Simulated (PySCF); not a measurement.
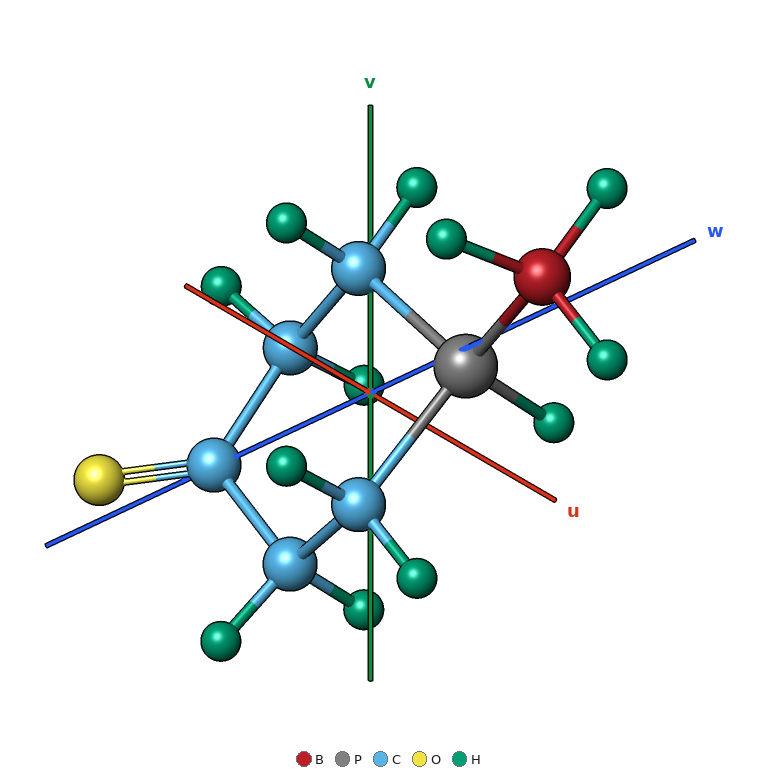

The lines u, v and w are the principal axes of the static dipole polarisability. The computed structure is the end point of a PBE0-D3(BJ)/def2-SVP optimisation. No frequency run is at hand to confirm it as a minimum. Method: PBE0/def2-SVPD in chloroform (IEF-PCM) (PySCF 2.14.0).

Along which axis is the molecule most polarisable, and along which least?

Answer. Most along w, least along u.

Give the three principal values.

Answer. u 110.7, v 124.1, w 153.1 bohr³; mean 129.3, anisotropy 37.5 bohr³.

Run time: the TDDFT PBE0/def2-SVPD run behind this (20 atoms in its input) took 70 s of wall time on one thread of Arm Neoverse V2, with a peak memory of 1.2 GiB. The host was shared, so the time is rough.
